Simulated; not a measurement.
# 1T-ZnF2 monolayer in a perpendicular field

What dipole does a perpendicular field induce in the 1T-ZnF2 monolayer, and does the gap follow? A positive field points along +c.

Program: an electronic-structure code. Level of theory: plane-wave DFT, PBE-D3(BJ), built-in PAW. Results are calculated unless marked as measured.

### 1. Set-up

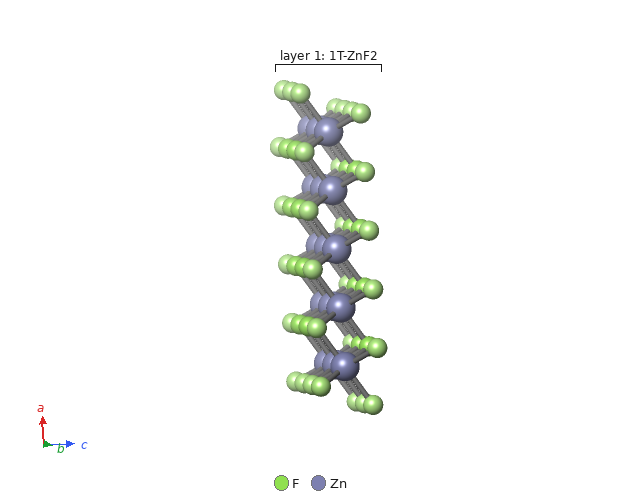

The starting structure, seen from the side, with the c axis across the page (fluorine green, zinc blue). 4×2×1 cells are drawn. Some periodic images of atoms are drawn too.

The cell holds 3 atoms: 2 F and 1 Zn. Cell: a = 2.439 Å, b = 2.439 Å, c = 35.175 Å, α = 90.0°, β = 90.0°, γ = 120.0°. Vacuum lies along c.

### 2. Relaxing the slab

The starting cell is a guess, so the in-plane lattice and the atoms are relaxed first, with the slab cut off from its images along the normal.

Input file input.yaml:

```yaml
crystal:
  lattice:
    - [2.438894, 0.0, 0.0]
    - [-1.219447, 2.1121441611, 0.0]
    - [0.0, 0.0, 35.1748651545]
  atoms:
    - { symbol: F, position: [0.6666666667, 0.3333333333, 0.4705064235] }
    - { symbol: Zn, position: [0.0, 0.0, 0.5] }
    - { symbol: F, position: [0.3333333333, 0.6666666667, 0.5294935765] }
  periodic: [true, true, false]
kpoints:
  mp_grid: { grid: [18, 18, 1] }
hamiltonian:
  xc: pbe
  dispersion: d3bj
scf:
  occupations: { method: fermi_dirac, width: 0.05 }
  convergence: { dr2_threshold: 1.0e-09 }
relax:
  f_tol: 0.004
  max_steps: 90
  cell: {}
output:
  write_potential: true
  write_density: true
  volumetric_format: npy
```

Command:

```sh
> dft run input.yaml --threads 2 --pin off --max-ram 3072MiB --backend cpu --events-out ev --progress --plain --runs-dir out
```

Numbers of over 12 decimals in the logs are rounded to 6 here.

Log:

```text
Warning: relax.cell: scf.convergence.dr2_threshold = 1e-9 eV is looser than the 2.0575797443e-10 eV advised for a relaxation that steers and ends on the stress (1e-10 eV for each atom of the cell: 3, times the square of relax.cell.stress_2d_tol = 0.05 N/m over 12.1 Å (the atoms' height at the walk's start and 5 Å past either face), 4.141e-2 GPa, over a crystal's default 0.05). What an SCF threshold leaves in a stress goes as its square root, and in the free energy as the threshold itself, and one threshold admits the most on a small cell: [figures from the program's tests cut] Set scf.convergence.dr2_threshold to 2.0575797443e-10 eV or tighter. [rest of the remark cut]
Engine: dft, x86_64-unknown-linux-gnu
Pseudopotentials: kind: paw
Pseudopotential: F, paw, valence charge 7, recommended cutoff 420 eV (normal), F.paw
Pseudopotential: Zn, paw, valence charge 12, recommended cutoff 420 eV (normal), Zn.paw
Functional definition: PBE
  parameter kappa = 0.804
  parameter beta = 0.066725
  exchange = pbe_x(kappa = kappa, mu = beta*pi^2/3)
  correlation = pbe_c(beta = beta)
Crystal: 3 atoms, lattice volume = 181.196 Å³
Basis set: ecut = 420 eV, 3423 PW (Γ), exchange–correlation on 36×36×480 points (8 copies of the dense FFT grid, shifted against one another)
Bands: 17, of which v1, the nominal top of the filled ones, is band 13 counted from 1 (12 counted from 0)
Symmetry: 12 space group operations
Space group: P-3m1 (ITA 164), of the structure as read, at distance tolerance 5.7e-5 Å
k-points: 37 of 324
Non-local potential: F, projectors of the file, l = 0: 2, l = 1: 2, l = 2: 1
Non-local potential: Zn, projectors of the file, l = 0: 2, l = 1: 2, l = 2: 3, l = 3: 1
PAW form: soft (Blöchl's): semilocal exchange-correlation on the pseudo side does not see the compensation charge
PAW one-centre angular grid: F, 110 points (default); XC on 64 Gauss nodes
PAW one-centre angular grid: Zn, 590 points (default); XC on 64 Gauss nodes
Initial density: superposition of atomic densities (neutral atoms: chi_scale 0, normalization atom), corrected by the library's trained network
Initial wavefunctions: pseudopotential atomic-orbital guess
Functional: x = pbe(κ = 0.804, μ = 0.219515), c = pbe(β = 0.066725)
SCF iter   1: F=—  HF=-4931.492027 eV  |F-HF|=—  |Δ(HF+E_count)|=         —  Δρ=2.12e-3  dr2=2.23e-2  ethr=1.77e-3  ⟨swp⟩=12.3  Hψ=6007  notcnv=0  defer=1
preconditioner: auto → Resta (q_TF=auto, 1.974 Å⁻¹)  ε∞=1.6  [insulator: Δε(μ)=5.892 eV  Ē_g=18.499 eV  σ=0.050 eV  W_gap=1.00  n_scr=22 (ndim 8)  ℏωp=14.1 eV  f_vac=0.857  D(μ)=0.00/eV (n_scr^D=0)  ε∞_Penn≈1.6  vacuum switching on, ρ_ref=2.5e-2 e/Å³]
SCF iter   2: F=—  HF=-4931.484657 eV  |F-HF|=—  |Δ(HF+E_count)|=   7.37e-3  Δρ=1.02e-3  dr2=2.34e-3  ethr=8.58e-5  ⟨swp⟩=4.5  Hψ=2068  notcnv=0  defer=14
SCF iter   3: F=—  HF=-4931.484573 eV  |F-HF|=—  |Δ(HF+E_count)|=   8.45e-5  Δρ=3.77e-4  dr2=3.19e-4  ethr=8.99e-6  ⟨swp⟩=4.3  Hψ=1831  notcnv=0  defer=6
SCF iter   4: F=—  HF=-4931.484794 eV  |F-HF|=—  |Δ(HF+E_count)|=   2.21e-4  Δρ=1.87e-4  dr2=4.44e-5  ethr=1.23e-6  ⟨swp⟩=4.5  Hψ=1905  notcnv=0  defer=2
SCF iter   5: F=—  HF=-4931.484945 eV  |F-HF|=—  |Δ(HF+E_count)|=   1.51e-4  Δρ=3.50e-5  dr2=1.41e-6  ethr=1.71e-7  ⟨swp⟩=5.2  Hψ=1891  notcnv=0  defer=1
SCF iter   6: F=—  HF=-4931.484933 eV  |F-HF|=—  |Δ(HF+E_count)|=   1.21e-5  Δρ=1.06e-5  dr2=1.23e-7  ethr=5.41e-9  ⟨swp⟩=3.5  Hψ=1735  notcnv=0
SCF iter   7: F=—  HF=-4931.484934 eV  |F-HF|=—  |Δ(HF+E_count)|=   1.28e-6  Δρ=1.85e-6  dr2=8.28e-9  ethr=4.73e-10  ⟨swp⟩=3.7  Hψ=1590  notcnv=0
SCF iter   8: F=-4931.484934 eV  HF=-4931.484934 eV  |F-HF|=9.46e-11  |Δ(HF+E_count)|=   1.57e-9  Δρ=3.12e-7  dr2=1.02e-10  ethr=3.85e-12  ⟨swp⟩=13.4  Hψ=6083  notcnv=0
SCF 1 converged in 8 iterations: F = -4931.484934 eV  dr2 = 1.02e-10
  greatest PAW one-centre occupation: 1.000 electrons in one spin orbital (limit 2), on the Zn atom at site 1 (counted from 0), in its partial waves of l = 2
relax step   1: F+E_penalty+E_count = -4931.48493437 eV  Δ(F+E_penalty+E_count) = +0.000e0 eV  max|allowed force component| = 8.895e0 eV/Å  Δτ_max = 0.0000 Å  P = +84.057 N/m  Ω = 181.196 Å³  fix = [c, alpha, beta]  reactions: c +0.000 N/m  (8 SCF iters, accepted)
Crystal: 3 atoms, lattice volume = 199.363 Å³
Basis set: ecut = 420 eV, 3987 PW (Γ), exchange–correlation on 36×36×480 points (8 copies of the dense FFT grid, shifted against one another)
Initial density: handed on by an earlier stage of this run
Initial wavefunctions: those handed on with the density
iter 1 solved again at ethr=6.26e-4 eV; its pass at ethr=3.10e-3 eV (dr2=1.63e-1 eV) is discarded
SCF iter   1: F=—  HF=-4934.326580 eV  |F-HF|=—  |Δ(HF+E_count)|=         —  Δρ=1.19e-2  dr2=1.62e-1  ethr=6.26e-4  ⟨swp⟩=1.9  Hψ=5574  notcnv=0
preconditioner: auto → Resta (q_TF=auto, 1.943 Å⁻¹)  ε∞=1.6  [insulator: Δε(μ)=5.338 eV  Ē_g=17.531 eV  σ=0.050 eV  W_gap=1.00  n_scr=20 (ndim 8)  ℏωp=13.4 eV  f_vac=0.856  D(μ)=0.00/eV (n_scr^D=0)  ε∞_Penn≈1.6  vacuum switching on, ρ_ref=2.2e-2 e/Å³]
SCF iter   2: F=—  HF=-4934.263689 eV  |F-HF|=—  |Δ(HF+E_count)|=   6.29e-2  Δρ=2.25e-3  dr2=5.37e-3  ethr=6.22e-4  ⟨swp⟩=4.2  Hψ=1617  notcnv=0  defer=1
SCF iter   3: F=—  HF=-4934.261746 eV  |F-HF|=—  |Δ(HF+E_count)|=   1.94e-3  Δρ=9.88e-4  dr2=9.08e-4  ethr=2.06e-5  ⟨swp⟩=3.1  Hψ=1739  notcnv=0
SCF iter   4: F=—  HF=-4934.262070 eV  |F-HF|=—  |Δ(HF+E_count)|=   3.25e-4  Δρ=4.35e-4  dr2=2.36e-4  ethr=3.49e-6  ⟨swp⟩=2.9  Hψ=1351  notcnv=0
SCF iter   5: F=—  HF=-4934.262039 eV  |F-HF|=—  |Δ(HF+E_count)|=   3.15e-5  Δρ=1.50e-4  dr2=2.10e-5  ethr=9.09e-7  ⟨swp⟩=3.0  Hψ=1522  notcnv=0
SCF iter   6: F=—  HF=-4934.262016 eV  |F-HF|=—  |Δ(HF+E_count)|=   2.25e-5  Δρ=2.75e-5  dr2=6.54e-7  ethr=8.06e-8  ⟨swp⟩=3.3  Hψ=1416  notcnv=0
SCF iter   7: F=—  HF=-4934.262005 eV  |F-HF|=—  |Δ(HF+E_count)|=   1.11e-5  Δρ=4.25e-6  dr2=2.42e-8  ethr=2.51e-9  ⟨swp⟩=3.1  Hψ=1478  notcnv=0
SCF iter   8: F=—  HF=-4934.262005 eV  |F-HF|=—  |Δ(HF+E_count)|=   4.46e-9  Δρ=2.04e-6  dr2=3.29e-9  ethr=9.32e-11  ⟨swp⟩=3.5  Hψ=1612  notcnv=0
SCF iter   9: F=-4934.262005 eV  HF=-4934.262005 eV  |F-HF|=4.99e-10  |Δ(HF+E_count)|=  1.40e-10  Δρ=8.04e-7  dr2=5.08e-10  ethr=3.85e-12  ⟨swp⟩=11.2  Hψ=5302  notcnv=0
SCF 2 converged in 9 iterations: F = -4934.262005 eV  dr2 = 5.08e-10
  greatest PAW one-centre occupation: 0.999 electrons in one spin orbital (limit 2), on the Zn atom at site 1 (counted from 0), in its partial waves of l = 2
[...]
relax step  12: F+E_penalty+E_count = -4937.10671223 eV  Δ(F+E_penalty+E_count) = -1.060e-1 eV  max|allowed force component| = 1.118e-2 eV/Å  Δτ_max = 0.0000 Å  P = +1.754 N/m  Ω = 291.334 Å³  fix = [c, alpha, beta]  reactions: c +0.000 N/m  stress off target by 1.75e0 N/m on what of the cell is left free  SCF on the basis re-selected at this cell (its energy is not comparable with the rows above)  (8 SCF iters)
relax step  13: F+E_penalty+E_count = -4937.11661057 eV  Δ(F+E_penalty+E_count) = -9.898e-3 eV  max|allowed force component| = 8.353e-4 eV/Å  Δτ_max = 0.0189 Å  P = +0.687 N/m  Ω = 298.453 Å³  energy of the carried Pulay correction = -5.233e-3 eV  fix = [c, alpha, beta]  reactions: c +0.000 N/m  (7 SCF iters, accepted)
relax step  14: F+E_penalty+E_count = -4937.11484900 eV  Δ(F+E_penalty+E_count) = +1.762e-3 eV  max|allowed force component| = 2.998e-3 eV/Å  Δτ_max = 0.0151 Å  P = -0.059 N/m  Ω = 303.874 Å³  energy of the carried Pulay correction = -9.938e-3 eV  fix = [c, alpha, beta]  reactions: c -0.000 N/m  (8 SCF iters, accepted)
relax step  15: F+E_penalty+E_count = -4937.11533705 eV  Δ(F+E_penalty+E_count) = -4.880e-4 eV  max|allowed force component| = 2.903e-3 eV/Å  Δτ_max = 0.0020 Å  P = -0.009 N/m  Ω = 303.378 Å³  energy of the carried Pulay correction = -9.480e-3 eV  fix = [c, alpha, beta]  reactions: c -0.000 N/m  (6 SCF iters, accepted)
relax step  16: F+E_penalty+E_count = -4937.12576307 eV  Δ(F+E_penalty+E_count) = -1.043e-2 eV  max|allowed force component| = 4.233e-3 eV/Å  Δτ_max = 0.0000 Å  P = +0.083 N/m  Ω = 303.378 Å³  fix = [c, alpha, beta]  reactions: c +0.000 N/m  stress off target by 8.25e-2 N/m on what of the cell is left free  SCF on the basis re-selected at this cell (its energy is not comparable with the rows above)  (7 SCF iters)
relax step  17: F+E_penalty+E_count = -4937.12539714 eV  Δ(F+E_penalty+E_count) = +3.659e-4 eV  max|allowed force component| = 1.585e-4 eV/Å  Δτ_max = 0.0023 Å  P = +0.006 N/m  Ω = 304.052 Å³  energy of the carried Pulay correction = -4.292e-4 eV  fix = [c, alpha, beta]  reactions: c +0.000 N/m  (6 SCF iters, accepted)
iter 1 solved again at ethr=2.15e-7 eV; its pass at ethr=3.10e-3 eV (dr2=5.60e-5 eV) is discarded
SCF iter   1: F=—  HF=-4937.125605 eV  |F-HF|=—  |Δ(HF+E_count)|=         —  Δρ=1.82e-5  dr2=5.77e-8  ethr=2.15e-7  ⟨swp⟩=4.9  Hψ=7472  notcnv=0
preconditioner: auto → Resta (q_TF=auto, 1.811 Å⁻¹)  ε∞=1.5  [insulator: Δε(μ)=4.560 eV  Ē_g=15.210 eV  σ=0.050 eV  W_gap=1.00  n_scr=20 (ndim 8)  ℏωp=10.9 eV  f_vac=0.862  D(μ)=0.00/eV (n_scr^D=0)  ε∞_Penn≈1.5  vacuum switching on, ρ_ref=1.7e-2 e/Å³]
SCF iter   2: F=—  HF=-4937.125741 eV  |F-HF|=—  |Δ(HF+E_count)|=   1.36e-4  Δρ=9.09e-6  dr2=2.85e-8  ethr=2.22e-10  ⟨swp⟩=3.7  Hψ=1699  notcnv=0
SCF iter   3: F=—  HF=-4937.125810 eV  |F-HF|=—  |Δ(HF+E_count)|=   6.83e-5  Δρ=3.83e-6  dr2=3.45e-9  ethr=1.10e-10  ⟨swp⟩=2.3  Hψ=1162  notcnv=0
iter 4 met the thresholds in force, and the SCF goes on: an eigenvalue changes by 7.75 meV, over its tolerance of 1.02 meV (output.eigenvalues, Limitations)
SCF iter   4: F=-4937.125839 eV  HF=-4937.125838 eV  |F-HF|=2.16e-7  |Δ(HF+E_count)|=   2.88e-5  Δρ=1.99e-7  dr2=6.77e-11  ethr=3.85e-12  ⟨swp⟩=19.4  Hψ=6475  notcnv=0
iter 5 met the thresholds in force, and the SCF goes on: an eigenvalue changes by 8.03 meV, over its tolerance of 1.03 meV (output.eigenvalues, Limitations)
SCF iter   5: F=-4937.125839 eV  HF=-4937.125838 eV  |F-HF|=2.01e-7  |Δ(HF+E_count)|=   1.46e-8  Δρ=1.20e-7  dr2=1.70e-11  ethr=1.00e-12  ⟨swp⟩=5.7  Hψ=3771  notcnv=0
Mixer restart at iter 5: flushing history
SCF iter   6: F=-4937.125839 eV  HF=-4937.125839 eV  |F-HF|=5.55e-11  |Δ(HF+E_count)|=   2.01e-7  Δρ=5.16e-8  dr2=5.85e-12  ethr=1.00e-12  ⟨swp⟩=9.4  Hψ=4626  notcnv=0
SCF 18 converged in 6 iterations: F = -4937.125839 eV  dr2 = 5.85e-12
relax step  18: F+E_penalty+E_count = -4937.12583866 eV  Δ(F+E_penalty+E_count) = -4.415e-4 eV  max|allowed force component| = 2.525e-4 eV/Å  Δτ_max = 0.0000 Å  P = +0.010 N/m  Ω = 304.052 Å³  fix = [c, alpha, beta]  reactions: c +0.000 N/m  stress off target by 9.78e-3 N/m on what of the cell is left free  SCF on the basis re-selected at this cell (its energy is not comparable with the rows above)  (6 SCF iters)
basis re-selected at this cell: Δ(F+E_penalty+E_count) = -4.415e-4 eV, ΔP = +0.003 N/m vs the last step (what re-selecting the basis moved, of the pressure what is left beyond the Pulay correction that the steps carried, after the strain that the cell walked since its last selection, with what the two solves' SCF thresholds leave and, on support functions, any second-order correction that the steps lacked; it is no m [...]
WARN: The output density's exchange-correlation potential varies sharply where the density is thin. Do not read a vacuum level from v_tot or v_xc, or from such a field of the output density. On a cell that repeats whose density bears no net charge and no dipole along the vacuum's axis use v_es (v_loc + v_h of the components); under efield.dipole_correction with no amplitude use v_es + v_field, which holds any externa [...]
SCF converged after 6 iterations
an eigenvalue changed by more than its tolerance at an iteration that met the thresholds in force, so the SCF went on 2 times, its first undamped step at iteration 5: the last check found none over its tolerance
Free energy (F): -4937.125839 eV
Harris-Foulkes:  -4937.125839 eV  (|F-HF|=5.55e-11)
Internal energy: -4937.125839 eV  (E = F + TS)
E sigma→0 (E₀):  -4937.125839 eV
Fermi energy:    -6.694112 eV
--- Per-component energies (eV) ---
  E_band       = -371.109155
  E_kinetic    = 542.489466
  E_local      = -58217.329751  (includes V_loc(G=0)·N_el)
  E_nonlocal   = 771.131373
  E_hartree    = 28665.210779
  E_xc         = -294.046829
  E_vxc        = -253.086104  (∫ρ·V_xc dr)
  E_paw        = -2238.106086  (= ΣΔE_a)
  E_vpaw       = -544.739099  (= ΣTr[D̂ρ^β])
  E_aug_tail   = 0.003691  (compensation charges beyond the density's cutoff)
  E_ewald      = 25833.755852
  E_disp       = -0.234335  (pairwise vdW)
  E_smearing   = -0.000000  (= −TS)
  E_closure    = -0.000000  (closes the sum)
  Σ components = -4937.125839   (vs F -4937.125839, Δ=0.00e0)
--- Forces (eV/Å), atoms counted from 1 ---
  atom   1  F      0.00000000    -0.00000000     0.00025248
  atom   2  Zn     0.00000000     0.00000000     0.00000000
  atom   3  F     -0.00000000     0.00000000    -0.00025248
  max |Σ_I F_I| component: 1.73e-18 eV/Å
--- 2D stress c σ (N/m, compression-positive) ---
        0.009776      -0.000000      -0.000000
       -0.000000       0.009776      -0.000000
       -0.000000      -0.000000       0.000000
  P = ½ c Tr σ = 0.0098 N/m
--- Band table (eV; the first three rows and the last of 37) ---
  k-point 0: bands = [... 9 lower, -10.5389, -10.2579, -9.0581, -9.0581, -4.4977, -1.2266 (-1.2266°), -0.1112, 0.1011]
  k-point 1: bands = [... 9 lower, -10.4941, -10.2355, -9.1116, -9.0671, -4.3869, -1.1489 (-1.1489°), -0.0528, 0.1651]
  k-point 2: bands = [... 9 lower, -10.4615, -10.1758, -9.2589, -9.0900, -4.0732, -0.9253 (-0.9253°), 0.1214, 0.3562]
  k-point 36: bands = [... 9 lower, -10.9597, -10.9597, -9.3862, -9.3862, -0.0869, 3.3714, 3.3714, 3.4704]
  ° read free of the cell's end (the report's vacuum.weakly_bound_levels)
--- Relaxed structure (14 steps of the walk, 14 accepted, 4 SCFs on fresh bases) ---
  F+E_penalty+E_count = -4937.12583866 eV   max|allowed force component| = 2.525e-4 eV/Å   (the final SCF, on the basis selected at the relaxed cell)
  cell:  # Å, volume = 304.0520 Å³
    - [3.159311, 0, 0]
    - [-1.579656, 2.736044, 0]
    - [0, 0, 35.1748651545]
  atoms:
    - { symbol: F, position: [0.666667, 0.333333, 0.471973] }
    - { symbol: Zn, position: [0, 0, 0.500000] }
    - { symbol: F, position: [0.333333, 0.666667, 0.528027] }
```

Run time: 68 s. Hardware: 2 threads of Intel Xeon Platinum 8488C (Sapphire Rapids), shared host; peak memory 0.66 GiB; 2.2 min of CPU time.

The steps of the relaxation:

| step | energy less that of the first step (eV) | largest force component (eV/Å) | volume (Å³) |
| --- | --- | --- | --- |
| 1 | 0.0000 | 8.8952 | 181.20 |
| 2 | -2.7771 | 4.5193 | 199.36 |
| 3 | -4.2097 | 1.6310 | 218.43 |
| 4 | -4.6682 | 0.3100 | 237.90 |
| 5 | -4.6996 | 0.0071 | 246.21 |
| 6 | -4.6997 | 0.0049 | 246.07 |
| 7 | -4.6998 | 0.0000 | 246.04 |
| 8* | -5.1789 | 0.1004 | 246.04 |
| 9 | -5.4386 | 0.0027 | 266.99 |
| 10 | -5.5187 | 0.0053 | 288.86 |
| 11 | -5.5158 | 0.0028 | 291.33 |
| 12* | -5.6218 | 0.0112 | 291.33 |
| 13 | -5.6317 | 0.0008 | 298.45 |
| 14 | -5.6299 | 0.0030 | 303.87 |
| 15 | -5.6304 | 0.0029 | 303.38 |
| 16* | -5.6408 | 0.0042 | 303.38 |
| 17 | -5.6405 | 0.0002 | 304.05 |
| 18* | -5.6409 | 0.0003 | 304.05 |

Relaxation steps marked * repeat the geometry before them on a plane-wave basis chosen anew for their cell, so energy and pressure can jump there.

Forces are held to the 12 operations that the run works with; a distortion that breaks them can't arise in this run.

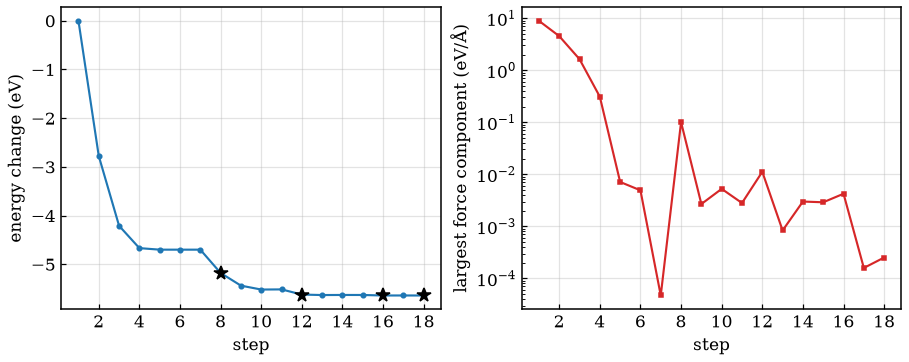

Energy and largest force along the relaxation. Stars mark steps on a basis chosen anew.

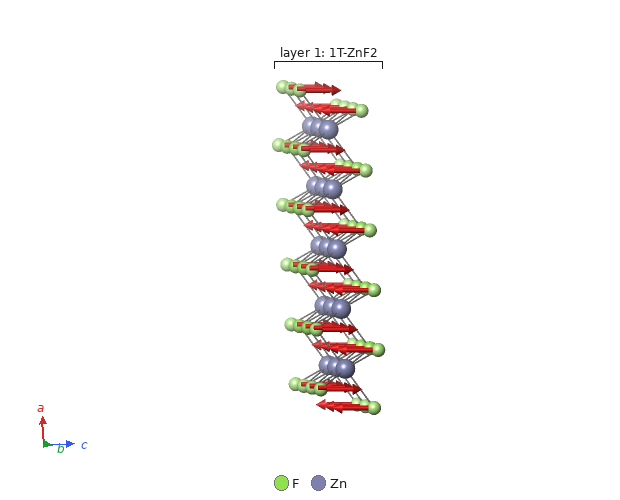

Displacements in the relaxation, exaggerated, measured against the changing cell; the longest in the cell stands for 0.05 Å. 4×2×1 cells are drawn. Some periodic images of atoms are drawn too.

| cell as run | before | after | change |
| --- | --- | --- | --- |
| a (Å) | 2.439 | 3.159 | +29.5 % |
| b (Å) | 2.439 | 3.159 | +29.5 % |

The atoms that moved most (Å, along periodic axes as changes of fractional coordinates times the final cell, across vacuum about the mean position):

| atom | dx | dy | dz | length |
| --- | --- | --- | --- | --- |
| F3 | 0.000 | 0.000 | -0.052 | 0.052 |
| F1 | 0.000 | 0.000 | 0.052 | 0.052 |

Final coordinates:

```xyz
3
Lattice="3.1593 0.0000 0.0000 -1.5797 2.7360 0.0000 0.0000 0.0000 35.1749" Properties=species:S:1:pos:R:3
F     1.5797    0.9120   16.6016
Zn    0.0000    0.0000   17.5874
F     0.0000    1.8240   18.5733
```

This step gave:

* gap on the k-mesh: 4.560 eV

The lattice constant a goes from 2.439 to 3.159 Å.

[end of part 1 of 2]

[Logs are printed without paths, hosts, clocks, repeated set-up lines and the standing remarks that a program may print on its own settings, such as how far it seeks lower states.]

[Hosts, paths, dates, database ids (printed as entryN), source tags and the programs' standing remarks are cut or masked in the printed files.]

[Maps of the electrostatic potential energy from the program leave out the sawtooth potential of an applied field or a dipole correction, so their vacuum need not be flat; planar profiles and work functions include it.]
